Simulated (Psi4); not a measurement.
## S2F2: frequency calculation (part 2 of 3)

S2F2 (Difluorodisulfane); SVWN-RPA/6-31G, RKS (Psi4 1.11). The geometry was optimised with SVWN-RPA/6-31G.

Geometry of the input (Å):
```
F  -1.9308  -0.2276  -0.6747
S  -0.5177  0.8512  -0.6651
S  1.1330  -0.3318  -0.2051
F  1.3026  -0.3038  1.5644
```

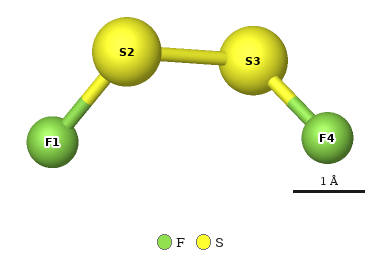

**Figure 1.** The structure (ball-and-stick view, seen on its broad side; atoms are numbered from 1 in the order of the input).

The program's output, continued
```
  @DF-RKS Final Energy:  -992.88692032175209

   => Energetics <=

    Nuclear Repulsion Energy =            210.8172034288789973
    One-Electron Energy =               -1797.0895608698169781
    Two-Electron Energy =                 662.5850385351600380
    DFT Exchange-Correlation Energy =     -69.1996014159742430
    Empirical Dispersion Energy =           0.0000000000000000
    VV10 Nonlocal Energy =                  0.0000000000000000
    Total Energy =                       -992.8869203217520862

Computation Completed

Properties will be evaluated at   0.000000,   0.000000,   0.000000 [a0]

Properties computed using the SCF density matrix

 Multipole Moments:

 ------------------------------------------------------------------------------------
     Multipole            Electronic (a.u.)      Nuclear  (a.u.)        Total (a.u.)
 ------------------------------------------------------------------------------------

 L = 1.  Multiply by 2.5417464519 to convert [e a0] to [Debye]
 Dipole X            :         -0.4411738            1.0246190            0.5834453
 Dipole Y            :         -0.1252205            0.2908289            0.1656085
 Dipole Z            :         -0.4186935            0.9723956            0.5537021
 Magnitude           :                                                    0.8212311

 ------------------------------------------------------------------------------------

	total time  =          0 seconds =       0.00 minutes

         ------------------------------------------------------------
                                   SCF HESS
         ------------------------------------------------------------

  ==> Geometry <==

    Molecular point group: c1
    Full point group: C1

    Geometry (in Angstrom), charge = 0, multiplicity = 1:

       Center              X                  Y                   Z               Mass
    ------------   -----------------  -----------------  -----------------  -----------------
         F            0.317427300176     1.087588031417    -1.774952667241    18.998403162730
         S            0.317427300176     1.087588031417     0.002910332759    31.972071174400
         S            0.317427300176    -0.907390234616     0.599586555064    31.972071174400
         F           -1.385812695200    -1.390839664486     0.761021484983    18.998403162730

  Nuclear repulsion =  210.817203428878997

  ==> Basis Set <==

  Basis Set: 6-31G
    Blend: 6-31G
    Number of shells: 24
    Number of basis functions: 44
    Number of Cartesian functions: 44
    Spherical Harmonics?: false
    Max angular momentum: 1

  ==> DFT Potential <==

   => LibXC <=

    Version 7.1.2

   => Composite Functional: SVWN <=

    Slater exchange
    Vosko, Wilk & Nusair (VWN5_RPA)

    Deriv               =              1
    GGA                 =          FALSE
    Meta                =          FALSE

    Exchange Hybrid     =          FALSE
    MP2 Hybrid          =          FALSE

   => Exchange Functionals <=

    1.0000         XC_LDA_X

   => Correlation Functionals <=

    1.0000   XC_LDA_C_VWN_RPA

   => LibXC Density Thresholds  <==

    XC_LDA_C_VWN_RPA:  1.00E-15
    XC_LDA_X:  1.00E-15

   => Molecular Quadrature <=

    Radial Scheme          =       TREUTLER
    Pruning Scheme         =           NONE
    Nuclear Scheme         =       TREUTLER

    Blocking Scheme        =         OCTREE
    BS radius alpha        =              1
    Pruning alpha          =              1
    Radial Points          =             75
    Spherical Points       =            302
    Total Points           =          85339
    Total Blocks           =            703
    Max Points             =            256
    Max Functions          =             41
    Weights Tolerance      =       1.00E-15

  ==> DFJKGrad: Density-Fitted SCF Gradients <==

    Gradient:                    2
    J tasked:                  Yes
    K tasked:                   No
    wK tasked:                  No
    Integrals threads:           1
    Memory [MiB]:             1144
    Schwarz Cutoff:          1E-12
    Fitting Condition:       1E-10

   => Auxiliary Basis Set <=

  Basis Set: (6-31G AUX)
    Blend: CC-PVDZ-JKFIT
    Number of shells: 120
    Number of basis functions: 422
    Number of Cartesian functions: 422
    Spherical Harmonics?: false
    Max angular momentum: 3

  DFHelper Memory: AOs need 0.008 GiB; user supplied 1.341 GiB.
  SCF_SUBTYPE=INCORE selected. In-core MEM_DF algorithm will be used.
  Using in-core AOs.

  ==> MemDFJK: Density-Fitted J/K Matrices <==

    J tasked:                   Yes
    K tasked:                   Yes
    wK tasked:                   No
    Memory [MiB]:              1373
    Algorithm:                 Core
    Schwarz Cutoff:           1E-12
    Mask sparsity (%):       5.0620
    Fitting Condition:        1E-10

   => Auxiliary Basis Set <=

  Basis Set: (6-31G AUX)
    Blend: CC-PVDZ-JKFIT
    Number of shells: 120
    Number of basis functions: 422
    Number of Cartesian functions: 422
    Spherical Harmonics?: false
    Max angular momentum: 3

   ==> Coupled-Perturbed RKS Solver <==

    Maxiter             =         100
    Convergence         =   1.000E-06
    Number of equations =          12
   -----------------------------------------------------
     Iter   Residual RMS      Max RMS  Remain  Time [s]
   -----------------------------------------------------
        1      1.474e+00    1.924e+00      12         1
        2      4.551e-01    6.229e-01      12         1
        3      1.933e-01    2.536e-01      12         2
        4      6.089e-02    8.500e-02      12         2
        5      1.545e-02    2.347e-02      12         2
        6      2.207e-03    3.539e-03      12         2
        7      3.437e-04    5.044e-04      12         3
        8      4.353e-05    6.473e-05      12         3
        9      4.882e-06    6.720e-06      12         3
       10      5.414e-07    7.653e-07       0         4
  ## Total Hessian (Symmetry 0) ##
  Irrep: 1 Size: 12 x 12

                 1                   2                   3                   4                   5

    1     0.00657885533850    -0.00002854290989     0.00076625375885    -0.00741989353856     0.00016951916187
    2    -0.00002854290989     0.01334155092221    -0.00178354513077    -0.00074019574950    -0.01330842085199
    3     0.00076625375885    -0.00178354513077     0.19902977338510    -0.00008385326375    -0.01834149520749
    4    -0.00741989353856    -0.00074019574950    -0.00008385326375    -0.07486737231131     0.00281295446034
    5     0.00016951916187    -0.01330842085199    -0.01834149520749     0.00281295446034     0.06402149649673
    6     0.00085920117902    -0.00954571839632    -0.18941071336106    -0.00227115294318    -0.01266406697039
    7     0.00080003871403     0.00022915750406    -0.00516797146382    -0.01203482110174     0.01637666810008
    8    -0.00204037449313    -0.00055375449149     0.01937521467704     0.01055355030498    -0.13252789292525
    9    -0.00709894318827     0.01159109878709    -0.00808466363140     0.00587634889862     0.02742404964874
   10     0.00062215767596     0.00049693958930     0.00465691489986     0.00091848692919    -0.01950772795912
   11     0.00185759821837     0.00098188788199     0.00071933251663    -0.01278151007128    -0.00921431962307
   12     0.00564601973276    -0.00029120139481     0.00035310048609    -0.00388757617035     0.00312962948997

                 6                   7                   8                   9                  10

    1     0.00085920117902     0.00080003871403    -0.00204037449313    -0.00709894318827     0.00062215767596
    2    -0.00954571839632     0.00022915750406    -0.00055375449149     0.01159109878709     0.00049693958930
    3    -0.18941071336106    -0.00516797146382     0.01937521467704    -0.00808466363140     0.00465691489986
    4    -0.00227115294318    -0.01203482110174     0.01055355030498     0.00587634889862     0.00091848692919
    5    -0.01266406697039     0.01637666810008    -0.13252789292525     0.02742404964874    -0.01950772795912
    6     0.11146966933580     0.00031273028988     0.02031852986637    -0.01567653046318     0.00073394828659
    7     0.00031273028988     0.10057517690650     0.02171834908487    -0.00966021072183    -0.18258230314836
    8     0.02031852986637     0.02171834908487     0.06061916959691    -0.04407938563817    -0.03054415430261
    9    -0.01567653046318    -0.00966021072183    -0.04407938563817    -0.06057410483830     0.01056207072593
   10     0.00073394828659    -0.18258230314836    -0.03054415430261     0.01056207072593     0.18279834141752
   11     0.00143495043338    -0.03863170481011    -0.01866953550601     0.00443247275619     0.04999558091027
   12     0.00045732584714     0.01419613216966     0.00374785110497    -0.00888376627006    -0.01593754754550

                11                  12

    1     0.00185759821837     0.00564601973276
    2     0.00098188788199    -0.00029120139481
    3     0.00071933251663     0.00035310048609
    4    -0.01278151007128    -0.00388757617035
    5    -0.00921431962307     0.00312962948997
    6     0.00143495043338     0.00045732584714
    7    -0.03863170481011     0.01419613216966
    8    -0.01866953550601     0.00374785110497
    9     0.00443247275619    -0.00888376627006
   10     0.04999558091027    -0.01593754754550
   11     0.02754260473341    -0.00651941837474
   12    -0.00651941837474     0.00860565245159

	total time  =          6 seconds =       0.10 minutes

  ==> Harmonic Vibrational Analysis <==

  non-mass-weighted Hessian:       Symmetric? True   Hermitian? True   Lin Dep Dim?  0 (0)
  projection of translations (True) and rotations (True) removed 6 degrees of freedom (6)
  total projector:                 Symmetric? True   Hermitian? True   Lin Dep Dim?  6 (6)
  mass-weighted Hessian:           Symmetric? True   Hermitian? True   Lin Dep Dim?  0 (0)
  pre-proj  low-frequency mode:    0.0000i [cm^-1]
  pre-proj  low-frequency mode:    0.0000i [cm^-1]
  pre-proj  low-frequency mode:    0.0000i [cm^-1]
  pre-proj  low-frequency mode:    0.0000i [cm^-1]
  pre-proj  low-frequency mode:    0.0000i [cm^-1]
  pre-proj  low-frequency mode:   29.6439  [cm^-1]
  pre-proj  all modes:['276.5418i' '251.7175i' '246.9268i' '208.5148i' '205.1137i' '29.6439'
 '134.1689' '155.8269' '167.8647' '416.5373' '634.2805' '643.8904']
  projected mass-weighted Hessian: Symmetric? True   Hermitian? True   Lin Dep Dim?  6 (6)
  post-proj low-frequency mode:   30.9739i [cm^-1] (V)
  post-proj low-frequency mode:    0.0000i [cm^-1] (TR)
  post-proj low-frequency mode:    0.0000i [cm^-1] (TR)
  post-proj low-frequency mode:    0.0000i [cm^-1] (TR)
  post-proj low-frequency mode:    0.0000i [cm^-1] (TR)
  post-proj low-frequency mode:    0.0000  [cm^-1] (TR)
  post-proj low-frequency mode:    0.0000  [cm^-1] (TR)
  post-proj low-frequency mode:   73.4191  [cm^-1] (V)
  post-proj  all modes:['30.9739i' '0.0000i' '0.0000i' '0.0000i' '0.0000i' '0.0000' '0.0000'
 '73.4191' '109.6168' '416.4745' '631.9319' '642.1285']

  Vibration                       1                   8                   9
  Freq [cm^-1]                 30.9739i            73.4191             109.6168
  Irrep                           A                   A                   A
  Reduced mass [u]             24.6930             24.9131             20.1790
  Force const [mDyne/A]        -0.0140              0.0791              0.1429
  Turning point v=0 [a0]        0.0000              0.2566              0.2333
  RMS dev v=0 [a0 u^1/2]        0.0000              0.9055              0.7411
  IR activ [km/mol]             1.8303              6.7641              3.0756
  Char temp [K]                 0.0000             105.6337            157.7142
  ----------------------------------------------------------------------------------
      1   F               -0.48  0.18 -0.12    0.00  0.50 -0.14    0.36  0.54 -0.18
      2   S                0.45 -0.02 -0.13   -0.25 -0.37 -0.16    0.01 -0.04 -0.21
      3   S               -0.13  0.11  0.44    0.26 -0.22  0.33   -0.21 -0.02  0.02
      4   F               -0.06 -0.34 -0.40   -0.01  0.50 -0.15   -0.02 -0.44  0.51

  Vibration                       10                  11                  12
  Freq [cm^-1]                 416.4745            631.9319            642.1285
  Irrep                           A                   A                   A
  Reduced mass [u]             31.8974             22.3243             22.0724
  Force const [mDyne/A]         3.2597              5.2525              5.3622
  Turning point v=0 [a0]        0.0952              0.0924              0.0922
  RMS dev v=0 [a0 u^1/2]        0.3802              0.3086              0.3062
  IR activ [km/mol]             1.1271             116.9665            27.7297
  Char temp [K]                599.2141            909.2092            923.8799
  ----------------------------------------------------------------------------------
      1   F               -0.00 -0.03 -0.04    0.00 -0.01  0.61   -0.00 -0.02  0.62
      2   S               -0.02  0.69 -0.16    0.00  0.01 -0.36   -0.00 -0.06 -0.34
      3   S                0.05 -0.68  0.19    0.34  0.10 -0.04   -0.34 -0.04  0.01
      4   F               -0.05  0.02 -0.01   -0.58 -0.17  0.06    0.59  0.18 -0.07

  ==> Thermochemistry Components <==

  Entropy, S
    Electronic S                             0.000 [cal/(mol K)]        0.000 [J/(mol K)]       0.00000000 [mEh/K] (multiplicity = 1)
    Translational S                         39.775 [cal/(mol K)]      166.420 [J/(mol K)]       0.06338596 [mEh/K] (mol. weight = 101.9409 [u], P = 101325.00 [Pa])
    Rotational S                            24.930 [cal/(mol K)]      104.308 [J/(mol K)]       0.03972867 [mEh/K] (symmetry no. = 2)
    Vibrational S                            9.020 [cal/(mol K)]       37.739 [J/(mol K)]       0.01437385 [mEh/K]
  Total S                                   73.725 [cal/(mol K)]      308.466 [J/(mol K)]       0.11748848 [mEh/K]
  Correction S                               0.000 [cal/(mol K)]        0.000 [J/(mol K)]       0.00000000 [mEh/K]

  Constant volume heat capacity, Cv
    Electronic Cv                            0.000 [cal/(mol K)]        0.000 [J/(mol K)]       0.00000000 [mEh/K]
    Translational Cv                         2.981 [cal/(mol K)]       12.472 [J/(mol K)]       0.00475022 [mEh/K]
    Rotational Cv                            2.981 [cal/(mol K)]       12.472 [J/(mol K)]       0.00475022 [mEh/K]
    Vibrational Cv                           7.251 [cal/(mol K)]       30.340 [J/(mol K)]       0.01155575 [mEh/K]
  Total Cv                                  13.213 [cal/(mol K)]       55.283 [J/(mol K)]       0.02105618 [mEh/K]
  Correction Cv                              0.000 [cal/(mol K)]        0.000 [J/(mol K)]       0.00000000 [mEh/K]

  Constant pressure heat capacity, Cp
    Electronic Cp                            0.000 [cal/(mol K)]        0.000 [J/(mol K)]       0.00000000 [mEh/K]
    Translational Cp                         4.968 [cal/(mol K)]       20.786 [J/(mol K)]       0.00791703 [mEh/K]
    Rotational Cp                            2.981 [cal/(mol K)]       12.472 [J/(mol K)]       0.00475022 [mEh/K]
    Vibrational Cp                           7.251 [cal/(mol K)]       30.340 [J/(mol K)]       0.01155575 [mEh/K]
  Total Cp                                  15.200 [cal/(mol K)]       63.597 [J/(mol K)]       0.02422299 [mEh/K]
  Correction Cp                              0.000 [cal/(mol K)]        0.000 [J/(mol K)]       0.00000000 [mEh/K]

  ==> Thermochemistry Energy Analysis <==

  Raw electronic energy, E_e
  Total E_e, Electronic energy at well bottom                                          -992.88692032 [Eh]

  Zero-point vibrational energy, ZPVE = Sum_i omega_i / 2,  E_0 = E_e + ZPVE
    Vibrational ZPVE                         2.678 [kcal/mol]       11.206 [kJ/mol]       0.00426831 [Eh]         936.785 [cm^-1]
  Correction ZPVE to E_e                     2.678 [kcal/mol]       11.206 [kJ/mol]       0.00426831 [Eh]         936.785 [cm^-1]
  Total E_0, Enthalpy at 0 [K]                                                         -992.88265201 [Eh]
  *** Absolute enthalpy, not an enthalpy of formation ***

  Thermal (internal) energy, E (includes ZPVE and finite-temperature corrections)
    Electronic contrib to E beyond E_e       0.000 [kcal/mol]        0.000 [kJ/mol]       0.00000000 [Eh]
    Translational contrib to E               0.889 [kcal/mol]        3.718 [kJ/mol]       0.00141628 [Eh]
    Rotational contrib to E                  0.889 [kcal/mol]        3.718 [kJ/mol]       0.00141628 [Eh]
    Vibrational contrib to E                 3.983 [kcal/mol]       16.663 [kJ/mol]       0.00634655 [Eh]
  Correction E                               5.760 [kcal/mol]       24.100 [kJ/mol]       0.00917911 [Eh]
  Total E, Thermal (internal) energy at  298.15 [K]                                    -992.87774121 [Eh]

  Enthalpy, H_trans = E_trans + k_B * T = E_trans + P * V
    Electronic contrib to H beyond E_e       0.000 [kcal/mol]        0.000 [kJ/mol]       0.00000000 [Eh]
    Translational contrib to H               1.481 [kcal/mol]        6.197 [kJ/mol]       0.00236046 [Eh]
    Rotational contrib to H                  0.889 [kcal/mol]        3.718 [kJ/mol]       0.00141628 [Eh]
    Vibrational contrib to H                 3.983 [kcal/mol]       16.663 [kJ/mol]       0.00634655 [Eh]
  Correction H                               6.352 [kcal/mol]       26.579 [kJ/mol]       0.01012329 [Eh]
  Total H, Enthalpy at  298.15 [K]                                                     -992.87679703 [Eh]
  *** Absolute enthalpy, not an enthalpy of formation ***

  Gibbs free energy, G = H - T * S
    Electronic contrib to G beyond E_e       0.000 [kcal/mol]        0.000 [kJ/mol]       0.00000000 [Eh]
    Translational contrib to G             -10.378 [kcal/mol]      -43.421 [kJ/mol]      -0.01653806 [Eh]
    Rotational contrib to G                 -6.544 [kcal/mol]      -27.381 [kJ/mol]      -0.01042883 [Eh]
    Vibrational contrib to G                 1.293 [kcal/mol]        5.411 [kJ/mol]       0.00206099 [Eh]
  Correction G                             -15.629 [kcal/mol]      -65.390 [kJ/mol]      -0.02490590 [Eh]
  Total G, Gibbs energy at  298.15 [K]                                                 -992.91182622 [Eh]
  *** Absolute Gibbs energy, not a free energy of formation ***

  Variable Map:
  ----------------------------------------------------------------------------
  "CURRENT ENERGY"               =>    -992.886920321752
  "CURRENT REFERENCE ENERGY"     =>    -992.886920321752
  "DD SOLVATION ENERGY"          =>       0.000000000000
  "DFT FUNCTIONAL TOTAL ENERGY"  =>    -992.886920321752
  "DFT TOTAL ENERGY"             =>    -992.886920321752
  "DFT VV10 ENERGY"              =>       0.000000000000
  "DFT XC ENERGY"                =>     -69.199601415974
  "ENTHALPY"                     =>    -992.876797029270
  "ENTHALPY CORRECTION"          =>       0.010123292482
  "GIBBS FREE ENERGY"            =>    -992.911826220624
  "GIBBS FREE ENERGY CORRECTION" =>      -0.024905898872
  "GRID ELECTRONS ALPHA"         =>      24.999985107968
  "GRID ELECTRONS BETA"          =>      24.999985107968
  "GRID ELECTRONS TOTAL"         =>      49.999970215936
  "NUCLEAR REPULSION ENERGY"     =>     210.817203428879
  "ONE-ELECTRON ENERGY"          =>   -1797.089560869817
  "PCM POLARIZATION ENERGY"      =>       0.000000000000
  "PE ENERGY"                    =>       0.000000000000
  "SCF ITERATION ENERGY"         =>    -992.886920321752
  "SCF ITERATIONS"               =>      11.000000000000
  "SCF TOTAL ENERGY"             =>    -992.886920321752
  "THERMAL ENERGY"               =>    -992.877741213818
  "THERMAL ENERGY CORRECTION"    =>       0.009179107934
  "TWO-ELECTRON ENERGY"          =>     662.585038535160
  "XC GRID RADIAL POINTS"        =>      75.000000000000
  "XC GRID SPHERICAL POINTS"     =>     302.000000000000
  "XC GRID TOTAL POINTS"         =>   85339.000000000000
  "ZERO K ENTHALPY"              =>    -992.882652013428
  "ZPVE"                         =>       0.004268308324

  Array Variable Map:
  ----------------------------------------------------------------------------
  "CURRENT DIPOLE"               =>       0.583445262092 ... 0.553702080869 1 by 3
  "CURRENT DIPOLE GRADIENT"      =>      -0.204882347897 ... -0.227307225455 12 by 3
  "CURRENT GRADIENT"             =>       0.000025958679 ... 0.000024737017 4 by 3
  "CURRENT HESSIAN"              =>       0.006578855338 ... 0.008605652452 12 by 12
  "DFT TOTAL GRADIENT"           =>       0.000025958679 ... 0.000024737017 4 by 3
  "DFT TOTAL HESSIAN"            =>       0.006578855338 ... 0.008605652452 12 by 12
  "SCF DIPOLE"                   =>       0.583445262092 ... 0.553702080869 1 by 3
  "SCF DIPOLE GRADIENT"          =>      -0.204882347897 ... -0.227307225455 12 by 3
  "SCF TOTAL ENERGIES"           =>    -992.569092692635 ... -992.886920321752 1 by 12
  "SCF TOTAL GRADIENT"           =>       0.000025958679 ... 0.000024737017 4 by 3
  "SCF TOTAL HESSIAN"            =>       0.006578855338 ... 0.008605652452 12 by 12

    Psi4 run time: 0:00:07.46
```

Standard output
```
Warning: thermodynamics relations excluded imaginary frequencies: ['30.9739i']
Warning: used thermodynamics relations inappropriate for low-frequency modes: ['73.4191' '109.6168' '416.4745']
```

Timing: the Psi4 run behind this (4 atoms in its input) took 8.4 s of wall time on one thread of Intel Xeon 6975P-C (Granite Rapids). Launch command: `psi4 -n 1 f2s2.dat f2s2.out`. The host was shared with other jobs.
